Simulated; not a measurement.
# CaS (001) on Al(100): work function and capacitance, part 3 of 6

Aim: how a film of CaS (001) changes the work function of Al(100), and how thick it looks to a field.

Plane-wave DFT, PBEsol-D3(BJ), built-in PAW.

So far, work function, upper face (eV): step 2 (the bare metal) 4.37; step 3 (10 atoms, units 1) 2.70.

### Step 6. Relaxing in the field, 10 atoms, units 1, field 0.1 V/Å

Now the atoms may follow the field. A weak field makes forces of meV/Å to tens of meV/Å, so the force tolerance is set well below the usual one.

Contents of input.yaml:

```yaml
crystal:
  lattice:
    - [4.02343758, 0.0, 0.0]
    - [0.0, 4.02343758, 0.0]
    - [0.0, 0.0, 26.4800642129]
  atoms:
    - { symbol: Al, position: [0.0, 0.5, 0.3398783299] }
    - { symbol: Al, position: [0.5, 0.0, 0.3398783299] }
    - { symbol: Al, position: [0.0, 0.0, 0.4167545812] }
    - { symbol: Al, position: [0.5, 0.5, 0.4167545812] }
    - { symbol: Al, position: [0.0, 0.5, 0.4921953326] }
    - { symbol: Al, position: [0.5, 0.0, 0.4921953326] }
    - { symbol: Al, position: [0.0, 0.0, 0.5822452231] }
    - { symbol: Al, position: [0.5, 0.5, 0.5612085614] }
    - { symbol: Ca, position: [0.5, 0.5, 0.6725472225] }
    - { symbol: S, position: [0.0, 0.0, 0.6772854003] }
kpoints:
  mp_grid: { grid: [8, 8, 1] }
hamiltonian:
  xc: pbesol
  dispersion: d3bj
scf:
  occupations: { method: fermi_dirac, width: 0.1 }
  convergence: { dr2_threshold: 1.0e-10 }
efield:
  axis: 3
  dipole_correction: true
  ramp_position: 0.97
  ramp_width: 0.06
  amplitude: 0.1
relax:
  f_tol: 0.001
  max_steps: 60
  constraints: [{ sites: [0, 1, 2, 3] }]
output:
  write_potential: true
  write_density: true
  volumetric_format: npy
```

Command:

```bash
> dft run input.yaml --threads 8 --pin off --max-ram 12288MiB --backend cpu --events-out ev --progress --plain --runs-dir out
```

Numbers of over 12 decimals in the logs are rounded to 6 here.

Output:

```text
[...]
Crystal: 10 atoms, lattice volume = 428.661 Å³
Basis set: ecut = 420 eV, 8401 PW (Γ), exchange–correlation on 54×54×360 points (8 copies of the dense FFT grid, shifted against one another)
Bands: 30, of which v1, the nominal top of the filled ones, is band 20 counted from 1 (19 counted from 0)
Symmetry: 8 space group operations
[...]
k-points: 15 of 64
[...]
SCF iter   1: F=—  HF=-6880.805033 eV  |F-HF|=—  |Δ(HF+E_count)|=         —  Δρ=1.87e-2  dr2=9.36e0  ethr=3.10e-3  p=0.108 e·Å  D=4.57e-2 V/Å  ΔV_dip=-1.21 eV  dr2_dipole=4.95e-2  V_vac-E_F(+/−)=7.18/5.97 eV  ⟨swp⟩=13.9  Hψ=3601  notcnv=0  defer=2
[...]
SCF iter  12: F=-6879.192912 eV  HF=-6879.192912 eV  |F-HF|=1.64e-11  |Δ(HF+E_count)|=  7.15e-10  Δρ=3.77e-8  dr2=1.42e-11  ethr=1.00e-12  p=0.261 e·Å  D=1.10e-1 V/Å  ΔV_dip=-2.92 eV  dr2_dipole=9.07e-13  V_vac-E_F(+/−)=3.27/3.77 eV  ⟨swp⟩=7.6  Hψ=2322  notcnv=0
SCF 1 converged in 12 iterations: F = -6879.192912 eV  dr2 = 1.42e-11
[...]
relax step   1: F+E_penalty+E_count = -6879.19291170 eV  Δ(F+E_penalty+E_count) = +0.000e0 eV  max|allowed force component| = 4.076e-2 eV/Å  Δτ_max = 0.0000 Å  (12 SCF iters, accepted)
[...]
SCF iter   8: F=-6879.192872 eV  HF=-6879.192872 eV  |F-HF|=5.09e-11  |Δ(HF+E_count)|=   1.31e-9  Δρ=5.73e-8  dr2=2.16e-11  ethr=1.00e-12  p=0.268 e·Å  D=1.13e-1 V/Å  ΔV_dip=-2.99 eV  dr2_dipole=2.06e-16  V_vac-E_F(+/−)=3.20/3.77 eV  ⟨swp⟩=7.8  Hψ=2425  notcnv=0
SCF 2 converged in 8 iterations: F = -6879.192872 eV  dr2 = 2.16e-11
relax step   2: F+E_penalty+E_count = -6879.19287214 eV  Δ(F+E_penalty+E_count) = +3.956e-5 eV  max|allowed force component| = 4.444e-2 eV/Å  Δτ_max = 0.0133 Å  (8 SCF iters, rejected (line search))
SCF iter   1: F=—  HF=-6879.193025 eV  |F-HF|=—  |Δ(HF+E_count)|=         —  Δρ=1.42e-4  dr2=8.24e-4  ethr=2.61e-5  p=0.268 e·Å  D=1.13e-1 V/Å  ΔV_dip=-2.99 eV  dr2_dipole=4.44e-4  V_vac-E_F(+/−)=3.20/3.77 eV  ⟨swp⟩=2.5  Hψ=1014  notcnv=0
[...]
SCF iter   7: F=-6879.193109 eV  HF=-6879.193109 eV  |F-HF|=2.94e-10  |Δ(HF+E_count)|=   3.85e-9  Δρ=1.13e-7  dr2=9.48e-11  ethr=1.00e-12  p=0.264 e·Å  D=1.12e-1 V/Å  ΔV_dip=-2.96 eV  dr2_dipole=2.63e-12  V_vac-E_F(+/−)=3.23/3.77 eV  ⟨swp⟩=6.1  Hψ=2678  notcnv=0
SCF 3 converged in 7 iterations: F = -6879.193109 eV  dr2 = 9.48e-11
relax step   3: F+E_penalty+E_count = -6879.19310925 eV  Δ(F+E_penalty+E_count) = -1.975e-4 eV  max|allowed force component| = 8.517e-3 eV/Å  Δτ_max = 0.0064 Å  (7 SCF iters, accepted)
[...]
relax step   4: F+E_penalty+E_count = -6879.19311974 eV  Δ(F+E_penalty+E_count) = -1.049e-5 eV  max|allowed force component| = 1.710e-3 eV/Å  Δτ_max = 0.0037 Å  (7 SCF iters, accepted)
SCF iter   1: F=—  HF=-6879.192985 eV  |F-HF|=—  |Δ(HF+E_count)|=         —  Δρ=1.37e-5  dr2=2.75e-6  ethr=1.42e-7  p=0.265 e·Å  D=1.12e-1 V/Å  ΔV_dip=-2.96 eV  dr2_dipole=5.48e-11  V_vac-E_F(+/−)=3.23/3.77 eV  ⟨swp⟩=2.2  Hψ=912  notcnv=0
[...]
SCF iter   6: F=-6879.193120 eV  HF=-6879.193120 eV  |F-HF|=1.46e-11  |Δ(HF+E_count)|=  4.33e-10  Δρ=3.29e-8  dr2=1.33e-11  ethr=1.00e-12  p=0.265 e·Å  D=1.12e-1 V/Å  ΔV_dip=-2.96 eV  dr2_dipole=5.21e-12  V_vac-E_F(+/−)=3.23/3.77 eV  ⟨swp⟩=7.1  Hψ=2314  notcnv=0
SCF 5 converged in 6 iterations: F = -6879.193120 eV  dr2 = 1.33e-11
relax step   5: F+E_penalty+E_count = -6879.19312048 eV  Δ(F+E_penalty+E_count) = -7.420e-7 eV  max|allowed force component| = 1.793e-4 eV/Å  Δτ_max = 0.0007 Å  (6 SCF iters, accepted)
[...]
SCF converged after 6 iterations
Free energy (F): -6879.193120 eV
[...]
Internal energy: -6879.071438 eV  (E = F + TS)
E sigma→0 (E₀):  -6879.132279 eV
Entropy (-TS):   -0.121683 eV (-12.168 meV/atom)
Fermi energy:    1.224261 eV
Dipole field:    D = 0.111886 V/Å  (p = 0.265051 e·Å, saw-weighted, corrected)
Work function:   not extracted (applied field tilts the vacuum); planar V_es + V_field profile in the machine report
[...]
--- Forces (eV/Å), atoms counted from 1 ---
  atom   1  Al     0.00000000     0.00000000     0.03940451
  atom   2  Al     0.00000000     0.00000000     0.03940451
  atom   3  Al     0.00000000     0.00000000     0.08975345
  atom   4  Al    -0.00000000     0.00000000    -0.16880762
  atom   5  Al     0.00000000    -0.00000000     0.00006915
  atom   6  Al    -0.00000000     0.00000000     0.00006915
  atom   7  Al     0.00000000     0.00000000     0.00010441
  atom   8  Al    -0.00000000     0.00000000    -0.00017927
  atom   9  Ca     0.00000000     0.00000000     0.00010047
  atom  10  S      0.00000000    -0.00000000     0.00008301
  max |Σ_I F_I| component: 1.78e-6 eV/Å
--- Band table (eV; the first three rows and the last of 15) ---
  k-point 0: bands = [... 16 lower, 0.2065, 0.2065, 0.2468, 1.5641, 1.6496, 1.9966, 1.9966, 2.1502, ... 6 higher]
  k-point 1: bands = [... 16 lower, 0.3307, 0.3688, 0.7395, 1.6600, 1.9973, 2.1195, 2.3975, 2.5741, ... 6 higher]
  k-point 2: bands = [... 16 lower, 0.0527, 0.7092, 0.7690, 1.7543, 2.1385, 2.4930, 2.8765, 3.1832, ... 6 higher]
  k-point 14: bands = [... 16 lower, -1.6024, -1.4217, -1.4217, -0.8874, 0.7497, 0.9691, 0.9691, 1.9170, ... 6 higher]
--- Relaxed structure (5 steps of the walk, 4 accepted, 0 SCFs on fresh bases) ---
  F+E_penalty+E_count = -6879.19312048 eV   max|allowed force component| = 1.793e-4 eV/Å
  atoms:
    - { symbol: Al, position: [0.0, 0.500000, 0.3398783299] }
    - { symbol: Al, position: [0.500000, 0.0, 0.3398783299] }
    - { symbol: Al, position: [0.0, 0.0, 0.416755] }
    - { symbol: Al, position: [0.500000, 0.500000, 0.416755] }
    - { symbol: Al, position: [0, 0.500000, 0.492201] }
    - { symbol: Al, position: [0.500000, 0.0, 0.492201] }
    - { symbol: Al, position: [-1.1824983367868972e-19, 0.0, 0.582153] }
    - { symbol: Al, position: [0.500000, 0.500000, 0.561202] }
    - { symbol: Ca, position: [0.500000, 0.500000, 0.672641] }
    - { symbol: S, position: [-4.593814050019778e-19, 0.0, 0.676926] }
```

It took 21 s on 8 threads of Arm Neoverse N1, shared host; peak memory 0.97 GiB; 2.6 min of CPU time.

The steps of the relaxation:

```csv
step,energy less that of the first step (eV),largest force component (eV/Å)
1,0.0000,0.0408
2,0.0000,0.0444
3,-0.0002,0.0085
4,-0.0002,0.0017
5,-0.0002,0.0002
```

Relaxation step 2 was tried and not accepted.

The run keeps the 8 symmetry operations that it works with, so distortions that break them were not tested.

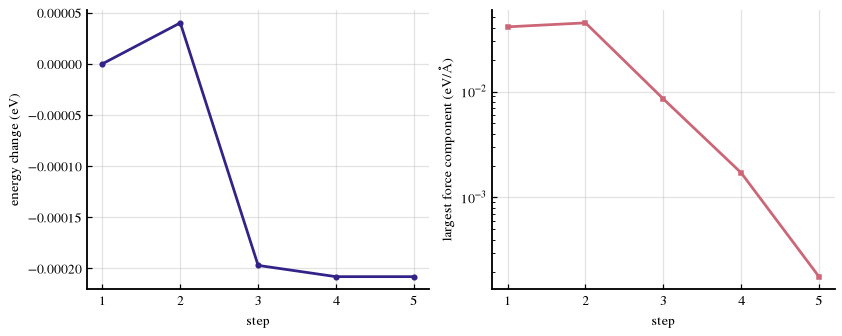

Energy and largest force along the relaxation.

Final coordinates:

```xyz
10
Lattice="4.0234 0.0000 0.0000 0.0000 4.0234 0.0000 0.0000 0.0000 26.4801" Properties=species:S:1:pos:R:3
Al    0.0000    2.0117    9.0000
Al    2.0117    0.0000    9.0000
Al    0.0000    0.0000   11.0357
Al    2.0117    2.0117   11.0357
Al    0.0000    2.0117   13.0335
Al    2.0117    0.0000   13.0335
Al    0.0000    0.0000   15.4154
Al    2.0117    2.0117   14.8607
Ca    2.0117    2.0117   17.8116
S     0.0000    0.0000   17.9250
```

Numbers from this step:

- energy at zero smearing: -6879.1323 eV
- dipole along the normal: 0.2651 e·Å

The relaxation took 5 steps and lowered the energy by 2.1e-4 eV; the largest force on the free atoms ends at 1.8e-4 eV/Å.

The dipole is 0.265 e·Å.

### Step 7. Field on, atoms free, 10 atoms, units 1, field -0.1 V/Å

The opposite sign, again from the field-free geometry; the difference of the two cancels what relaxes without a field.

Edit input.yaml of step 6 so:

```diff
@@ -29,3 +29,3 @@
   ramp_width: 0.06
-  amplitude: 0.1
+  amplitude: -0.1
 relax:
```

Output:

```text
[...]
Crystal: 10 atoms, lattice volume = 428.661 Å³
Basis set: ecut = 420 eV, 8401 PW (Γ), exchange–correlation on 54×54×360 points (8 copies of the dense FFT grid, shifted against one another)
Bands: 30, of which v1, the nominal top of the filled ones, is band 20 counted from 1 (19 counted from 0)
Symmetry: 8 space group operations
[...]
k-points: 15 of 64
[...]
SCF iter   1: F=—  HF=-6880.803258 eV  |F-HF|=—  |Δ(HF+E_count)|=         —  Δρ=1.88e-2  dr2=9.59e0  ethr=3.10e-3  p=-0.108 e·Å  D=-4.57e-2 V/Å  ΔV_dip=1.21 eV  dr2_dipole=3.84e-2  V_vac-E_F(+/−)=6.01/7.23 eV  ⟨swp⟩=14.1  Hψ=3569  notcnv=0
[...]
SCF iter  12: F=-6879.162058 eV  HF=-6879.162058 eV  |F-HF|=2.82e-11  |Δ(HF+E_count)|=  5.68e-10  Δρ=2.86e-8  dr2=6.68e-12  ethr=1.00e-12  p=0.047 e·Å  D=1.99e-2 V/Å  ΔV_dip=-0.53 eV  dr2_dipole=1.39e-15  V_vac-E_F(+/−)=2.06/5.02 eV  ⟨swp⟩=8.1  Hψ=2445  notcnv=0
SCF 1 converged in 12 iterations: F = -6879.162058 eV  dr2 = 6.68e-12
[...]
relax step   1: F+E_penalty+E_count = -6879.16205797 eV  Δ(F+E_penalty+E_count) = +0.000e0 eV  max|allowed force component| = 3.339e-2 eV/Å  Δτ_max = 0.0000 Å  (12 SCF iters, accepted)
[...]
SCF iter   8: F=-6879.162040 eV  HF=-6879.162040 eV  |F-HF|=6.37e-12  |Δ(HF+E_count)|=  3.71e-10  Δρ=3.47e-8  dr2=7.42e-12  ethr=1.00e-12  p=0.042 e·Å  D=1.76e-2 V/Å  ΔV_dip=-0.47 eV  dr2_dipole=6.67e-13  V_vac-E_F(+/−)=2.12/5.02 eV  ⟨swp⟩=8.1  Hψ=2491  notcnv=0
SCF 2 converged in 8 iterations: F = -6879.162040 eV  dr2 = 7.42e-12
relax step   2: F+E_penalty+E_count = -6879.16204043 eV  Δ(F+E_penalty+E_count) = +1.754e-5 eV  max|allowed force component| = 3.695e-2 eV/Å  Δτ_max = 0.0107 Å  (8 SCF iters, rejected (line search))
SCF iter   1: F=—  HF=-6879.162094 eV  |F-HF|=—  |Δ(HF+E_count)|=         —  Δρ=1.26e-4  dr2=7.48e-4  ethr=1.98e-5  p=0.042 e·Å  D=1.76e-2 V/Å  ΔV_dip=-0.47 eV  dr2_dipole=4.16e-4  V_vac-E_F(+/−)=2.12/5.02 eV  ⟨swp⟩=2.1  Hψ=998  notcnv=0
[...]
SCF iter   7: F=-6879.162197 eV  HF=-6879.162197 eV  |F-HF|=1.56e-10  |Δ(HF+E_count)|=   4.70e-9  Δρ=7.64e-8  dr2=4.06e-11  ethr=1.00e-12  p=0.045 e·Å  D=1.89e-2 V/Å  ΔV_dip=-0.50 eV  dr2_dipole=3.78e-12  V_vac-E_F(+/−)=2.09/5.02 eV  ⟨swp⟩=8.0  Hψ=2470  notcnv=0
SCF 3 converged in 7 iterations: F = -6879.162197 eV  dr2 = 4.06e-11
relax step   3: F+E_penalty+E_count = -6879.16219709 eV  Δ(F+E_penalty+E_count) = -1.391e-4 eV  max|allowed force component| = 8.765e-3 eV/Å  Δτ_max = 0.0053 Å  (7 SCF iters, accepted)
[...]
relax step   4: F+E_penalty+E_count = -6879.16220854 eV  Δ(F+E_penalty+E_count) = -1.144e-5 eV  max|allowed force component| = 1.499e-3 eV/Å  Δτ_max = 0.0039 Å  (7 SCF iters, accepted)
SCF iter   1: F=—  HF=-6879.162059 eV  |F-HF|=—  |Δ(HF+E_count)|=         —  Δρ=6.91e-6  dr2=7.67e-7  ethr=5.20e-8  p=0.044 e·Å  D=1.86e-2 V/Å  ΔV_dip=-0.49 eV  dr2_dipole=1.07e-8  V_vac-E_F(+/−)=2.09/5.02 eV  ⟨swp⟩=2.3  Hψ=949  notcnv=0
[...]
SCF iter   6: F=-6879.162209 eV  HF=-6879.162209 eV  |F-HF|=1.82e-12  |Δ(HF+E_count)|=  8.64e-11  Δρ=2.08e-8  dr2=2.88e-12  ethr=1.00e-12  p=0.044 e·Å  D=1.86e-2 V/Å  ΔV_dip=-0.49 eV  dr2_dipole=9.92e-13  V_vac-E_F(+/−)=2.09/5.02 eV  ⟨swp⟩=7.1  Hψ=2174  notcnv=0
SCF 5 converged in 6 iterations: F = -6879.162209 eV  dr2 = 2.88e-12
relax step   5: F+E_penalty+E_count = -6879.16220909 eV  Δ(F+E_penalty+E_count) = -5.537e-7 eV  max|allowed force component| = 2.129e-4 eV/Å  Δτ_max = 0.0006 Å  (6 SCF iters, accepted)
[...]
SCF converged after 6 iterations
Free energy (F): -6879.162209 eV
[...]
Internal energy: -6879.041041 eV  (E = F + TS)
E sigma→0 (E₀):  -6879.101625 eV
Entropy (-TS):   -0.121168 eV (-12.117 meV/atom)
Fermi energy:    1.195647 eV
Dipole field:    D = 0.018556 V/Å  (p = 0.043958 e·Å, saw-weighted, corrected)
Work function:   not extracted (applied field tilts the vacuum); planar V_es + V_field profile in the machine report
[...]
--- Forces (eV/Å), atoms counted from 1 ---
  atom   1  Al     0.00000000     0.00000000     0.03862681
  atom   2  Al     0.00000000     0.00000000     0.03862681
  atom   3  Al     0.00000000     0.00000000     0.08884755
  atom   4  Al    -0.00000000    -0.00000000    -0.16654714
  atom   5  Al     0.00000000     0.00000000     0.00016207
  atom   6  Al    -0.00000000     0.00000000     0.00016207
  atom   7  Al    -0.00000000     0.00000000    -0.00014006
  atom   8  Al     0.00000000     0.00000000     0.00012479
  atom   9  Ca     0.00000000    -0.00000000     0.00021295
  atom  10  S     -0.00000000    -0.00000000    -0.00007655
  max |Σ_I F_I| component: 7.09e-7 eV/Å
--- Band table (eV; the first three rows and the last of 15) ---
  k-point 0: bands = [... 16 lower, 0.1811, 0.1811, 0.2222, 1.5413, 1.6247, 1.9651, 1.9651, 2.1271, ... 6 higher]
  k-point 1: bands = [... 16 lower, 0.3057, 0.3424, 0.7079, 1.6354, 1.9719, 2.0887, 2.3678, 2.4922, ... 6 higher]
  k-point 2: bands = [... 16 lower, 0.0210, 0.6847, 0.7425, 1.7163, 2.1144, 2.4634, 2.7921, 3.1463, ... 6 higher]
  k-point 14: bands = [... 16 lower, -1.6304, -1.4523, -1.4523, -0.9193, 0.7229, 0.9336, 0.9336, 1.8802, ... 6 higher]
--- Relaxed structure (5 steps of the walk, 4 accepted, 0 SCFs on fresh bases) ---
  F+E_penalty+E_count = -6879.16220909 eV   max|allowed force component| = 2.129e-4 eV/Å
  atoms:
    - { symbol: Al, position: [0.0, 0.500000, 0.3398783299] }
    - { symbol: Al, position: [0.500000, 0.0, 0.3398783299] }
    - { symbol: Al, position: [0.0, 0.0, 0.416755] }
    - { symbol: Al, position: [0.500000, 0.500000, 0.416755] }
    - { symbol: Al, position: [0, 0.500000, 0.492187] }
    - { symbol: Al, position: [0.500000, 0, 0.492187] }
    - { symbol: Al, position: [1.7658232532747507e-19, 0, 0.582383] }
    - { symbol: Al, position: [0.500000, 0.500000, 0.561211] }
    - { symbol: Ca, position: [0.500000, 0.500000, 0.672479] }
    - { symbol: S, position: [4.384367858093845e-19, 0.0, 0.677628] }
```

Elapsed: 21 s, on 8 threads; peak memory 0.97 GiB; 2.6 min of CPU time.

The steps of the relaxation:

```csv
step,energy less that of the first step (eV),largest force component (eV/Å)
1,0.0000,0.0334
2,0.0000,0.0369
3,-0.0001,0.0088
4,-0.0002,0.0015
5,-0.0002,0.0002
```

Relaxation step 2 was tried and not accepted.

The run keeps the 8 symmetry operations that it works with, so distortions that break them were not tested.

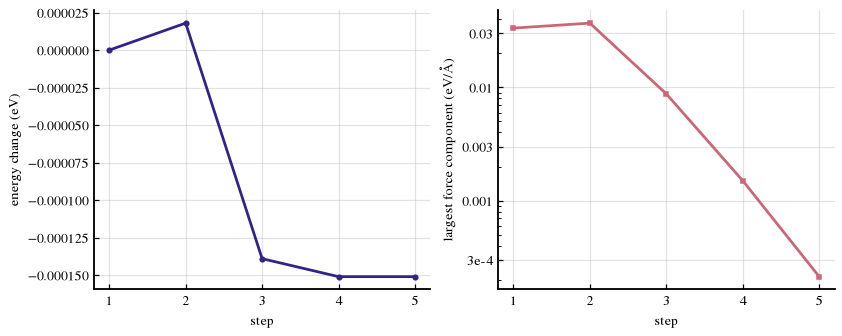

Energy and largest force along the relaxation.

This step gave:

```
energy at zero smearing : -6879.1016 eV
dipole along the normal : 0.04396 e·Å
```

The relaxation took 5 steps and lowered the energy by 1.5e-4 eV; the largest force on the free atoms ends at 2.1e-4 eV/Å.

The dipole is 0.0440 e·Å.

[end of part 3 of 6]

[Logs are printed without paths, hosts, clocks, repeated set-up lines and the standing remarks that a program may print on its own settings, such as how far it seeks lower states.]

[Hosts, paths, dates, database ids (printed as entryN), source tags and the programs' standing remarks are cut or masked in the printed files.]

[Maps of the electrostatic potential energy from the program leave out the sawtooth potential of an applied field or a dipole correction, so their vacuum need not be flat; planar profiles and work functions include it.]
